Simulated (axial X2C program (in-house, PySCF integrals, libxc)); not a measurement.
**NBe⁻: from the state search to constants**

What are the state, bond length, wavenumber and bond energy of NBe⁻, and what does spin–orbit coupling change?

Computed with an in-house X2C program for linear molecules on PySCF integrals. Level: all-electron X2C, N dyall-av3z, Be dyall-av3z.

All values are calculated.

## (1) The job

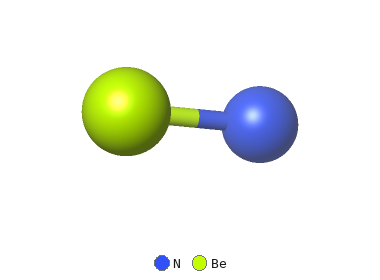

The two atoms at 1.500 Å (nitrogen blue, beryllium green).

File task.json:

```json
{"zs": [7, 4], "q": -1, "bas": ["dyall-av3z", "dyall-av3z"], "levels": ["PBE0", "HF", "TPSS"], "cc": true, "r0": 1.5, "thr": -2.0, "nmax": 90, "npts": 10, "nst": 2, "ntry": 6}
```

Keys: zs atomic numbers; q charge; bas basis sets; levels methods (HF also brings MP2); cc coupled cluster on or off; r0 starting distance in Å; thr threshold in hartree for freezing inner shells (an s shell follows its p shell); nmax most natural virtual spinors; npts points asked for on the curve; nst determinants followed; ntry starts of the search.

Launch:

```sh
$ python so2c.py task.json out
```

Spin-free means the one-electron spin-free X2C Hamiltonian; two-component (2c) means X2C with spin–orbit coupling and atomic mean-field two-electron Coulomb and Gaunt terms. Basis: N dyall-av3z contracted to [7s7p3d2f], Be dyall-av3z contracted to [9s9p4d2f]; Gaussian nuclei, density fitting. Masses: N 14.003 u, Be 9.012 u.

Notation: σ, π±, δ± give the projection m of an orbital's angular momentum (0, ±1, ±2), α and β its spin, Λ and M_S the sums; ω is the projection of a spinor's total angular momentum and Ω the sum. Logs are in hartree.

The results follow Hamiltonian by Hamiltonian and level by level.

## (2) State search with PBE0

Determinants are compared with PBE0 at 1.500 Å.

Spin-free determinants:

| ΔE (eV) | state | open shells |
| --- | --- | --- |
| 0.00 | M_S = 1, Λ = 1 | beyond closed shells: σα, π+α, π+β, π-α |
| 0.03 | M_S = 0, Λ = 1 | beyond closed shells: σα, π+α, π+β, π-β |
| 0.73 | M_S = 1, Λ = 0 | beyond closed shells: 2 × σα |
| 0.86 | M_S = 1, Λ = 0 | beyond closed shells: π+α, π-α |
| 0.87 | M_S = 0, Λ = 0 | closed shell |
| 1.80 | M_S = 2, Λ = 1 | beyond closed shells: σα, 2 × π+α, π-α |
| 1.88 | M_S = 2, Λ = 0 | beyond closed shells: 2 × σα, π+α, π-α |

Two-component determinants:

```csv
ΔE (eV),state,open shells
0.00,Ω = 2,"excess of +ω over −ω: ω = 1/2, ω = 3/2"
0.03,Ω = 1,"excess of +ω over −ω: ω = -1/2, ω = 3/2"
0.03,Ω = 1,excess of +ω over −ω: 2 × ω = 1/2
0.87,Ω = 0,closed shell
1.80,Ω = 3,excess of +ω over −ω: 2 × ω = 3/2
2.99,Ω = 4,"excess of +ω over −ω: 2 × ω = 1/2, 2 × ω = 3/2"
3.02,Ω = 3,"excess of +ω over −ω: 3 × ω = 1/2, ω = 3/2"
```

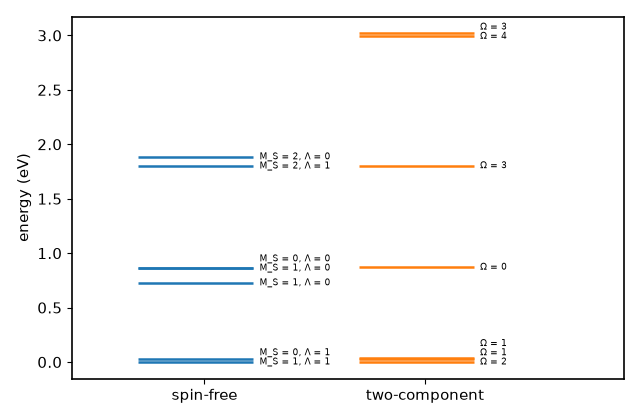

The determinants found, each set from its own lowest.

## (3) PBE0, spin-free

State followed: M_S = 1, Λ = 1 (beyond closed shells: σα, π+α, π+β, π-α). The scan is laid around 1.498 Å, a first estimate of the minimum, and this SCF restarts from the orbitals of the search.

Output at 1.498 Å:

```text
spin-free X2C-1e  PBE0
basis functions 127  fitting functions 582  grid points 4350
iter        total energy     max residual
   1        -69.311362379     2.66e-01
   2        -69.346522140     3.31e-03
   3        -69.346322085     6.02e-03
   4        -69.346582271     7.59e-04
   5        -69.346586077     4.16e-05
   6        -69.346586099     1.31e-05
   7        -69.346586101     2.56e-06
converged
one-electron -116.13844112  Coulomb 46.64711619  exact exchange -2.35563551  xc functional -7.39078849  nuclear repulsion 9.89116282
```

Along the bond, energies from the lowest point:

| R (Å) | E (eV) | μ (D) | HOMO (eV) | LUMO (eV) | iterations |
| --- | --- | --- | --- | --- | --- |
| 1.303 | 0.7173 | -0.33 | -0.01 | 2.27 | 14 |
| 1.363 | 0.3008 | -0.26 | -0.07 | 2.26 | 14 |
| 1.408 | 0.1196 | -0.20 | 0.01 | 2.26 | 14 |
| 1.453 | 0.0252 | -0.15 | 0.11 | 2.26 | 14 |
| 1.498 | 0.0000 | -0.11 | 0.20 | 2.26 | 7 |
| 1.550 | 0.0376 | -0.08 | 0.29 | 2.25 | 15 |
| 1.603 | 0.1293 | -0.08 | 0.37 | 2.25 | 15 |
| 1.670 | 0.3013 | -0.11 | 0.46 | 2.25 | 16 |
| 1.753 | 0.5600 | -0.24 | 0.55 | 2.25 | 16 |
| 1.873 | 0.9670 | -0.55 | 0.62 | 2.25 | 17 |

Dipoles are positive if Be is the positive end and refer to the centre of mass.

Outer orbitals at the reference distance:

| symmetry | occupied | ε (eV) | atomic character |
| --- | --- | --- | --- |
| σα | yes | -13.83 | 63% N s, 16% Be p, 9% Be s |
| σβ | yes | -11.99 | 62% N s, 17% Be p, 10% Be s |
| σα | yes | -1.93 | 72% N p, 15% Be s, 6% Be p |
| π+α | yes | -1.22 | 71% N p, 20% Be p, 5% Be d |
| π-α | yes | -1.22 | 71% N p, 20% Be p, 5% Be d |
| σβ | yes | -0.93 | 76% N p, 10% Be s, 5% Be p |
| σα | yes | -0.18 | 40% Be s, 34% Be p, 16% N p |
| π+β | yes | 0.20 | 66% N p, 25% Be p, 5% Be d |
| σα | no | 2.26 | 97% Be p |
| π-α | no | 2.34 | 99% Be p |
| π+α | no | 2.34 | 99% Be p |
| σβ | no | 2.36 | 93% Be p, 6% Be s |

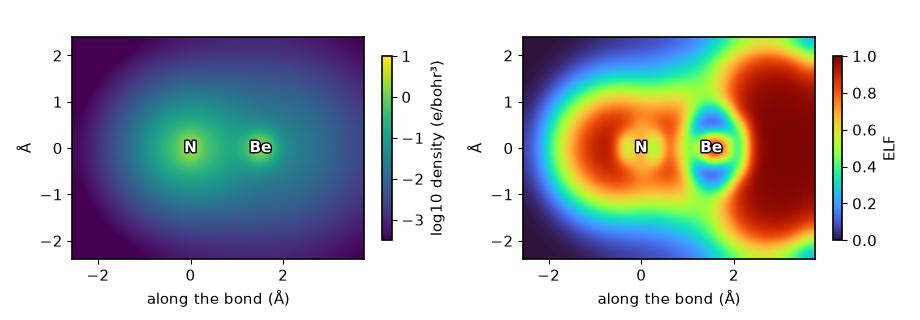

PBE0 fields in a plane through the axis, from a grid of 0.3 Å; N lies at z = 0 and Be at z = 1.498 Å; the ELF is damped to zero where the density is low.

Re = 1.495 Å, ωe = 1158 cm⁻¹, ωexe = 11.1 cm⁻¹, Be = 1.376 cm⁻¹, De = 3.60 eV, μ = -0.11 D.

## (4) HF, spin-free

The SCF at the reference distance of 1.498 Å:

```text
spin-free X2C-1e  HF
basis functions 127  fitting functions 582  grid points 4350
iter        total energy     max residual
   1        -69.022704125     4.28e-02
   2        -69.032213667     7.37e-03
   3        -69.033152598     3.53e-03
   4        -69.033442109     3.79e-03
   5        -69.033643117     2.56e-03
   6        -69.033812140     2.16e-03
   7        -69.033950608     1.61e-03
   8        -69.034032350     1.22e-03
   9        -69.034154849     6.09e-04
  10        -69.034208506     1.17e-04
  11        -69.034208649     5.77e-05
  12        -69.034208860     2.21e-05
  13        -69.034208885     7.74e-06
  14        -69.034208888     2.84e-06
  15        -69.034208888     9.01e-07
converged
one-electron -116.12276487  Coulomb 46.67496627  exact exchange -9.47757311  xc functional 0.00000000  nuclear repulsion 9.89116282
```

No constants are quoted: too few points lie around the minimum for a second fit to confirm the first.

## (5) TPSS, spin-free

The SCF at the reference distance of 1.498 Å:

```text
spin-free X2C-1e  TPSS
basis functions 127  fitting functions 582  grid points 4350
iter        total energy     max residual
   1        -69.452431720     1.63e-02
   2        -69.448531891     2.38e-02
   3        -69.436635359     4.99e-02
   4        -69.453982758     5.27e-03
   5        -69.454185212     9.34e-04
   6        -69.454191689     2.38e-04
   7        -69.454192101     1.19e-04
   8        -69.454192244     1.46e-05
   9        -69.454192246     2.72e-06
converged
one-electron -116.06614033  Coulomb 46.57679202  exact exchange 0.00000000  xc functional -9.85600676  nuclear repulsion 9.89116282
```

Re = 1.516 Å, ωe = 1097 cm⁻¹, ωexe = 10.2 cm⁻¹, Be = 1.338 cm⁻¹, De = 3.50 eV, μ = -0.57 D.

## (6) MP2 and beyond, spin-free

Correlated methods: 8 electrons correlated (frozen shells, counted by type: N 1 s; Be 1 s), 208 virtual spinors in MP2, 90 natural virtuals in coupled cluster.

Output of the correlated part at 1.498 Å:

```text
correlated 8  virtual 208  natural virtual 90  E(MP2) -0.221446897  MP2 remainder -0.004810899
iter   CCSD correlation   residual
   1     -0.219987507   1.28e-01
   2     -0.227281931   6.73e-02
   3     -0.231736766   3.90e-02
   4     -0.232265222   1.95e-02
   5     -0.232872158   1.08e-02
   6     -0.233049782   4.88e-03
   7     -0.233083468   2.03e-03
   8     -0.233114464   8.23e-04
   9     -0.233104994   3.51e-04
  10     -0.233109365   1.27e-04
  11     -0.233107938   5.93e-05
  12     -0.233107678   3.24e-05
  13     -0.233107340   1.83e-05
  14     -0.233107151   9.62e-06
  15     -0.233107070   4.63e-06
  16     -0.233107066   2.49e-06
(T) -0.013140431  T1 0.0670  D1 0.1085  max T2 0.056
```

T1 in the output is the amplitude norm over the root of the electron number; divide by √2 for the Lee–Taylor value.

MP2: No constants are quoted: the reference is strongly spin-contaminated.

CCSD: No constants are quoted: the scan has only 5 points.

CCSD(T): No constants are quoted: the scan has only 5 points.

## (7) A higher determinant, spin-free

State: M_S = 0, Λ = 1 (beyond closed shells: σα, π+α, π+β, π-β).

Output at the reference distance:

```text
spin-free X2C-1e  PBE0
basis functions 127  fitting functions 582  grid points 4350
iter        total energy     max residual
   1        -69.310590325     2.67e-01
   2        -69.345502774     3.34e-03
   3        -69.345334759     5.81e-03
   4        -69.345559953     7.58e-04
   5        -69.345563509     3.98e-05
   6        -69.345563526     1.12e-05
   7        -69.345563527     1.34e-06
converged
one-electron -116.11986290  Coulomb 46.63418368  exact exchange -2.35747533  xc functional -7.39357181  nuclear repulsion 9.89116282
```

| R (Å) | E above the lowest PBE0 point (eV) |
| --- | --- |
| 1.303 | 0.764 |
| 1.363 | 0.341 |
| 1.408 | 0.154 |
| 1.453 | 0.056 |
| 1.498 | 0.028 |
| 1.550 | 0.064 |
| 1.603 | 0.156 |
| 1.670 | 0.334 |
| 1.753 | 0.610 |

Re = 1.497 Å, ωe = 1165 cm⁻¹, ωexe = 9.12 cm⁻¹, Be = 1.372 cm⁻¹, μ = -0.16 D. ⟨S²⟩ = 1.07 against 0.00 for a pure state, so this determinant mixes spins. Te = 0.03 eV.

## (8) The spin-free curves together

Energy (eV) of the followed determinant, spin-free, from each level's lowest point:

| R (Å) | PBE0 | HF | MP2 (spin-contaminated) | CCSD | CCSD(T) | TPSS |
| --- | --- | --- | --- | --- | --- | --- |
| 1.303 | 0.717 | 0.637 | 0.725 | n/a | n/a | 0.822 |
| 1.363 | 0.301 | 0.244 | 0.277 | 0.345 | 0.379 | 0.374 |
| 1.408 | 0.120 | 0.083 | 0.083 | 0.146 | 0.167 | 0.169 |
| 1.453 | 0.025 | 0.009 | 0.000 | 0.037 | 0.046 | 0.050 |
| 1.498 | 0.000 | 0.000 | 0.038 | 0.000 | 0.000 | 0.000 |
| 1.550 | 0.038 | 0.041 | 0.286 | 0.034 | 0.032 | 0.009 |
| 1.603 | 0.129 | n/a | n/a | n/a | n/a | 0.074 |
| 1.670 | 0.301 | n/a | n/a | n/a | n/a | 0.215 |
| 1.753 | 0.560 | n/a | n/a | n/a | n/a | 0.442 |
| 1.873 | 0.967 | n/a | n/a | n/a | n/a | 0.823 |

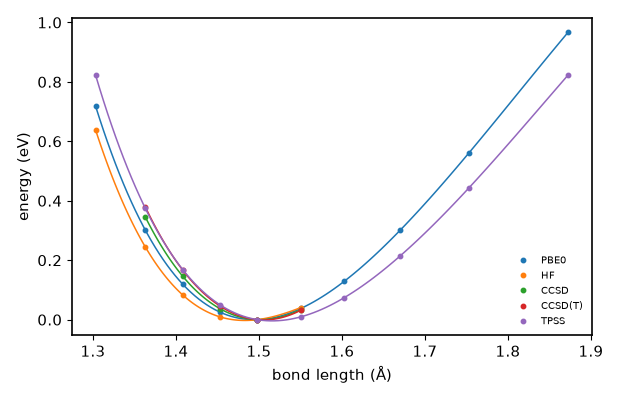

Curves of the followed state, spin-free, each from its own lowest point. Left out: MP2.

## (9) PBE0, 2c

State followed: Ω = 2 (excess of +ω over −ω: ω = 1/2, ω = 3/2). The scan is laid around 1.498 Å, a first estimate of the minimum, and this SCF restarts from the orbitals of the search.

The SCF at the reference distance of 1.498 Å:

```text
two-component X2C + atomic mean field  PBE0
basis functions 127  fitting functions 582  grid points 4350
iter        total energy     max residual
   1        -69.306146124     2.66e-01
   2        -69.343607842     3.32e-03
   3        -69.343417872     5.86e-03
   4        -69.343663682     7.59e-04
   5        -69.343667607     4.39e-05
   6        -69.343667632     1.90e-05
   7        -69.343667636     6.57e-06
   8        -69.343667637     3.21e-06
converged
one-electron -116.13094104  Coulomb 46.64493648  exact exchange -2.35549794  xc functional -7.39037109  nuclear repulsion 9.89116282  atomic mean-field constant -0.00295687
```

Along the bond, energies from the lowest point:

| R (Å) | E (eV) | μ (D) | HOMO (eV) | LUMO (eV) | iterations |
| --- | --- | --- | --- | --- | --- |
| 1.303 | 0.7181 | -0.34 | -0.01 | 2.28 | 14 |
| 1.363 | 0.3012 | -0.26 | -0.07 | 2.28 | 14 |
| 1.408 | 0.1198 | -0.20 | 0.01 | 2.27 | 14 |
| 1.453 | 0.0253 | -0.15 | 0.11 | 2.27 | 14 |
| 1.498 | 0.0000 | -0.11 | 0.19 | 2.27 | 8 |
| 1.550 | 0.0376 | -0.08 | 0.29 | 2.26 | 15 |
| 1.603 | 0.1293 | -0.08 | 0.37 | 2.26 | 15 |
| 1.670 | 0.3013 | -0.12 | 0.46 | 2.26 | 16 |
| 1.753 | 0.5600 | -0.24 | 0.55 | 2.26 | 16 |
| 1.873 | 0.9671 | -0.55 | 0.61 | 2.25 | 17 |

Dipoles are positive if Be is the positive end and refer to the centre of mass.

Outer spinors at the reference distance:

```json
{"ω": "1/2", "occupied": "yes", "ε (eV)": "-13.83", "atomic character": "63% N s, 16% Be p, 9% Be s", "λ mixture": "100% σ"}
{"ω": "-1/2", "occupied": "yes", "ε (eV)": "-11.99", "atomic character": "62% N s, 17% Be p, 10% Be s", "λ mixture": "100% σ"}
{"ω": "1/2", "occupied": "yes", "ε (eV)": "-1.93", "atomic character": "72% N p, 15% Be s, 6% Be p", "λ mixture": "100% σ"}
{"ω": "-1/2", "occupied": "yes", "ε (eV)": "-1.22", "atomic character": "71% N p, 20% Be p, 5% Be d", "λ mixture": "100% π"}
{"ω": "3/2", "occupied": "yes", "ε (eV)": "-1.22", "atomic character": "71% N p, 20% Be p, 5% Be d", "λ mixture": "100% π"}
{"ω": "-1/2", "occupied": "yes", "ε (eV)": "-0.93", "atomic character": "76% N p, 10% Be s, 5% Be p", "λ mixture": "100% σ"}
{"ω": "1/2", "occupied": "yes", "ε (eV)": "-0.18", "atomic character": "40% Be s, 34% Be p, 16% N p", "λ mixture": "100% σ"}
{"ω": "1/2", "occupied": "yes", "ε (eV)": "0.19", "atomic character": "66% N p, 25% Be p, 5% Be d", "λ mixture": "100% π"}
{"ω": "1/2", "occupied": "no", "ε (eV)": "2.27", "atomic character": "97% Be p", "λ mixture": "100% σ"}
{"ω": "-1/2", "occupied": "no", "ε (eV)": "2.34", "atomic character": "99% Be p", "λ mixture": "100% π"}
{"ω": "3/2", "occupied": "no", "ε (eV)": "2.34", "atomic character": "99% Be p", "λ mixture": "100% π"}
{"ω": "-1/2", "occupied": "no", "ε (eV)": "2.38", "atomic character": "93% Be p, 6% Be s", "λ mixture": "100% σ"}
```

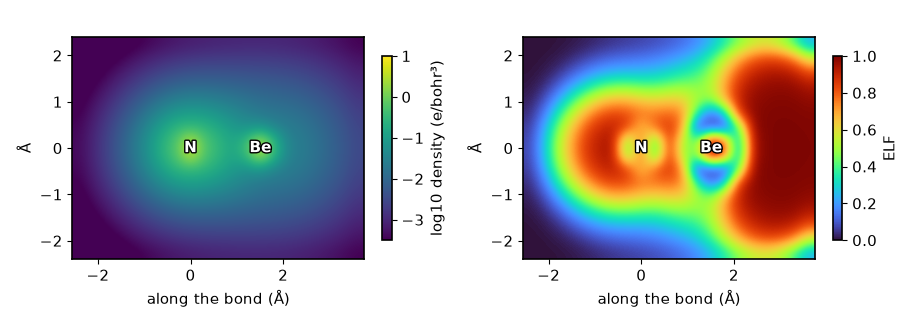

PBE0 fields in a plane through the axis, from a grid of 0.3 Å; N lies at z = 0 and Be at z = 1.498 Å; the ELF is damped to zero where the density is low.

Re = 1.495 Å, ωe = 1159 cm⁻¹, ωexe = 11.1 cm⁻¹, Be = 1.376 cm⁻¹, De = 3.61 eV, μ = -0.12 D.

## (10) HF, 2c

Output at 1.498 Å:

```text
two-component X2C + atomic mean field  HF
basis functions 127  fitting functions 582  grid points 4350
iter        total energy     max residual
   1        -69.019790380     4.28e-02
   2        -69.029296089     7.35e-03
   3        -69.030232959     3.52e-03
   4        -69.030521002     3.77e-03
   5        -69.030720363     2.54e-03
   6        -69.030886788     2.14e-03
   7        -69.031021953     1.59e-03
   8        -69.031101365     1.21e-03
   9        -69.031220550     6.13e-04
  10        -69.031274414     1.18e-04
  11        -69.031274574     5.71e-05
  12        -69.031274778     2.16e-05
  13        -69.031274803     7.47e-06
  14        -69.031274805     2.75e-06
  15        -69.031274805     8.65e-07
converged
one-electron -116.11712327  Coulomb 46.67459802  exact exchange -9.47695551  xc functional 0.00000000  nuclear repulsion 9.89116282  atomic mean-field constant -0.00295687
```

No constants are quoted: too few points lie around the minimum for a second fit to confirm the first.

## (11) TPSS, 2c

The SCF at the reference distance of 1.498 Å:

```text
two-component X2C + atomic mean field  TPSS
basis functions 127  fitting functions 582  grid points 4350
iter        total energy     max residual
   1        -69.449496499     1.63e-02
   2        -69.445605215     2.38e-02
   3        -69.433703023     4.98e-02
   4        -69.451047419     5.27e-03
   5        -69.451249586     9.34e-04
   6        -69.451256037     2.38e-04
   7        -69.451256450     1.19e-04
   8        -69.451256592     1.47e-05
   9        -69.451256594     2.70e-06
converged
one-electron -116.05872605  Coulomb 46.57469678  exact exchange 0.00000000  xc functional -9.85543328  nuclear repulsion 9.89116282  atomic mean-field constant -0.00295687
```

Re = 1.516 Å, ωe = 1097 cm⁻¹, ωexe = 10.2 cm⁻¹, Be = 1.338 cm⁻¹, De = 3.50 eV, μ = -0.57 D.

## (12) MP2 and beyond, 2c

Correlated methods: 8 electrons correlated (frozen shells, counted by type: N 1 s; Be 1 s), 208 virtual spinors in MP2, 90 natural virtuals in coupled cluster.

Output of the correlated part at 1.498 Å:

```text
correlated 8  virtual 208  natural virtual 90  E(MP2) -0.221574773  MP2 remainder -0.004807000
iter   CCSD correlation   residual
   1     -0.220066583   1.28e-01
   2     -0.227341045   6.72e-02
   3     -0.231779813   3.89e-02
   4     -0.232298353   1.94e-02
   5     -0.232897805   1.08e-02
   6     -0.233072592   4.85e-03
   7     -0.233105750   2.02e-03
   8     -0.233136590   8.20e-04
   9     -0.233127144   3.49e-04
  10     -0.233131504   1.26e-04
  11     -0.233130089   5.85e-05
  12     -0.233129836   3.19e-05
  13     -0.233129503   1.80e-05
  14     -0.233129316   9.53e-06
  15     -0.233129236   4.58e-06
  16     -0.233129232   2.46e-06
(T) -0.013147414  T1 0.0665  D1 0.1071  max T2 0.056
```

MP2: No constants are quoted: the reference is strongly spin-contaminated.

CCSD: No constants are quoted: the scan has only 5 points.

CCSD(T): No constants are quoted: the scan has only 5 points.

## (13) A higher determinant, 2c

State: Ω = 1 (excess of +ω over −ω: ω = -1/2, ω = 3/2).

Output at the reference distance:

```text
two-component X2C + atomic mean field  PBE0
basis functions 127  fitting functions 582  grid points 4350
iter        total energy     max residual
   1        -69.305396406     2.67e-01
   2        -69.342573374     3.36e-03
   3        -69.342412194     5.69e-03
   4        -69.342626810     7.59e-04
   5        -69.342630435     3.90e-05
   6        -69.342630453     1.33e-05
   7        -69.342630455     3.23e-06
converged
one-electron -116.11248984  Coulomb 46.63212028  exact exchange -2.35732542  xc functional -7.39314143  nuclear repulsion 9.89116282  atomic mean-field constant -0.00295687
```

| R (Å) | E above the lowest PBE0 point (eV) |
| --- | --- |
| 1.303 | 0.765 |
| 1.363 | 0.341 |
| 1.408 | 0.155 |
| 1.453 | 0.057 |
| 1.498 | 0.028 |
| 1.550 | 0.064 |
| 1.603 | 0.156 |
| 1.670 | 0.334 |
| 1.753 | 0.610 |

Re = 1.497 Å, ωe = 1166 cm⁻¹, ωexe = 9.12 cm⁻¹, Be = 1.372 cm⁻¹, μ = -0.16 D. Te = 0.03 eV.

## (14) The 2c curves together

Energy (eV) of the followed determinant, 2c, from each level's lowest point:

| R (Å) | PBE0 | HF | MP2 (spin-contaminated) | CCSD | CCSD(T) | TPSS |
| --- | --- | --- | --- | --- | --- | --- |
| 1.303 | 0.718 | 0.638 | 0.727 | n/a | n/a | 0.822 |
| 1.363 | 0.301 | 0.244 | 0.278 | 0.346 | 0.380 | 0.374 |
| 1.408 | 0.120 | 0.083 | 0.084 | 0.147 | 0.168 | 0.169 |
| 1.453 | 0.025 | 0.009 | 0.000 | 0.037 | 0.046 | 0.050 |
| 1.498 | 0.000 | 0.000 | 0.036 | 0.000 | 0.000 | 0.000 |
| 1.550 | 0.038 | 0.041 | 0.282 | 0.034 | 0.031 | 0.009 |
| 1.603 | 0.129 | n/a | n/a | n/a | n/a | 0.074 |
| 1.670 | 0.301 | n/a | n/a | n/a | n/a | 0.215 |
| 1.753 | 0.560 | n/a | n/a | n/a | n/a | 0.442 |
| 1.873 | 0.967 | n/a | n/a | n/a | n/a | 0.823 |

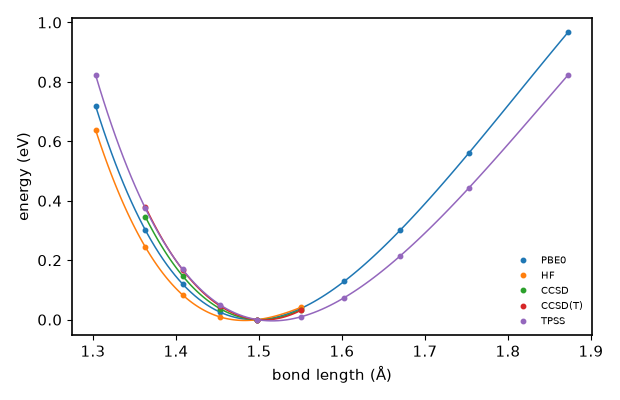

Curves of the followed state, 2c, each from its own lowest point. Left out: MP2.

The whole job took 90 s on 1 thread of Arm Neoverse V1, shared host.

## (15) Results

Lowest determinant that the search found at its distance, spin-free: M_S = 1, Λ = 1 (beyond closed shells: σα, π+α, π+β, π-α).

Lowest determinant that the search found at its distance, 2c: Ω = 2 (excess of +ω over −ω: ω = 1/2, ω = 3/2).

| Hamiltonian | level | Re (Å) | ωe (cm⁻¹) | De (eV) |
| --- | --- | --- | --- | --- |
| spin-free | PBE0 | 1.495 | 1158 | 3.60 |
| spin-free | TPSS | 1.516 | 1097 | 3.50 |
| 2c | PBE0 | 1.495 | 1159 | 3.61 |
| 2c | TPSS | 1.516 | 1097 | 3.50 |

No constants: spin-free HF (too few points lie around the minimum for a second fit to confirm the first); spin-free MP2 (the reference is strongly spin-contaminated); spin-free CCSD (the scan has only 5 points); spin-free CCSD(T) (the scan has only 5 points); 2c HF (too few points lie around the minimum for a second fit to confirm the first); 2c MP2 (the reference is strongly spin-contaminated); 2c CCSD (the scan has only 5 points); 2c CCSD(T) (the scan has only 5 points).

Time per point (s) on 1 thread of Arm Neoverse V1, shared host (2c runs); the times are rough: PBE0 0.39, TPSS 0.54.

What this shows: At PBE0, going from spin-free to two-component changes Re by 0 mÅ, ωe by 0.0 %, which is small (part of it comes from the scalar share of the two-electron terms). De moves by 0.00 eV; both De rest on single-determinant atoms, which can miss part of an open shell's spin–orbit lowering. The highest occupied level is positive at the mean-field levels quoted, so the basis may hold the extra electron and these numbers are no safe properties of the anion.

De refers to N + Be-; at TPSS, spin-free, to N- + Be; at TPSS, two-component, to N- + Be, each in the lowest determinant found, which need not be this curve's own limit. Each curve is one determinant whose occupation by symmetry is held fixed; it was picked as the lowest of a PBE0 search that is not exhaustive. De is counted from the lowest determinant-based energies of the atoms at the same level, without counterpoise correction. Density functionals use the spin component along the axis (collinear). The meta-GGAs lack a current-density term, which matters for open shells with orbital currents, atoms included. With several unpaired electrons one determinant need not be a pure state.
